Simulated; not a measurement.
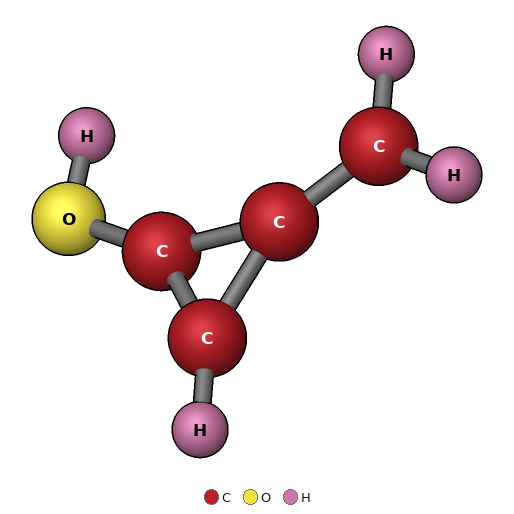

The structure as it stands in the input.

Input file:

```yaml
crystal:
  periodic: [false, false, false]
  atoms:
    - {symbol: C, position_ang: [0.542485, 0.349341, -1.517390]}
    - {symbol: C, position_ang: [0.215654, -0.151768, -0.331052]}
    - {symbol: C, position_ang: [0.197806, -1.208231, 0.657966]}
    - {symbol: C, position_ang: [-0.388152, -0.069007, 0.950199]}
    - {symbol: O, position_ang: [-1.063692, 0.626346, 1.841965]}
    - {symbol: H, position_ang: [0.260456, 1.357704, -1.789934]}
    - {symbol: H, position_ang: [1.097214, -0.238530, -2.236172]}
    - {symbol: H, position_ang: [0.479786, -2.211845, 0.925847]}
    - {symbol: H, position_ang: [-1.253057, 1.499590, 1.481470]}
basis:
  gaussian: {orbitals: def2-SVP}
magnetization: {spin_polarized: true, initial_magnetization: 0}
hamiltonian: {xc: {name: revPBE}}
md: {timestep: 0.5 fs, n_steps: 20, ensemble: nvt_langevin, temperature: 700, initial_velocities: maxwell_boltzmann, friction: 0.01, seed: 645}
```

Command:

```sh
dft run in.yaml --threads 2 --pin off --events-out ev --progress --plain --max-ram 4352MiB
```

Output (its end):

```
mean field -6250.27144828 eV, -229.6932391382 hartree, gradient 2.6e-5 eV, S^2 0.000000; 1 other end points of the search recorded, 0 dependent functions left out
the calculation of the forces begins
reference -6250.27148297 eV, -229.6932404129 hartree; 18, 18 occupied and 72, 72 virtual orbitals, 1007 factors
md step    20: t =    10.00 fs  T =   490.9 K  F+E_penalty+E_count = -6250.27144828 eV  E_kin = 0.571057 eV  (34 SCF iters)
Total energy: -6250.27148297 eV, -229.6932404129 hartree
Atom 0 at     0.539406     0.297318    -1.540064 Å, force    -0.668508     0.686914    -0.342117 eV/Å
Atom 1 at     0.213723    -0.163166    -0.330539 Å, force     0.126338    -0.638192     1.166703 eV/Å
Atom 2 at     0.165563    -1.226800     0.703270 Å, force    -0.176319     1.893160    -0.090847 eV/Å
Atom 3 at    -0.316658     0.004012     0.998792 Å, force     1.034053    -2.351221    -1.723735 eV/Å
Atom 4 at    -1.059393     0.657378     1.821119 Å, force     0.206342    -1.442091     3.266148 eV/Å
Atom 5 at     0.264485     1.325710    -1.793795 Å, force    -0.000468     0.275599    -0.108493 eV/Å
Atom 6 at     0.666627    -0.380453    -2.364286 Å, force     0.684318    -0.584524    -0.646390 eV/Å
Atom 7 at     0.328990    -2.222911     1.055356 Å, force     0.141707    -1.005782     0.057215 eV/Å
Atom 8 at    -1.413908     1.384233     1.393952 Å, force    -1.347464     3.166139    -1.578485 eV/Å
Dipole moment:    -0.340097     0.159579     0.249309 e Å
```

Self-consistency was reached.

Timing: the calculation behind this (9 atoms in its input) needed 39 s of wall time on 2 threads of Arm Neoverse V2. The host was shared with other jobs. The program was a development build.
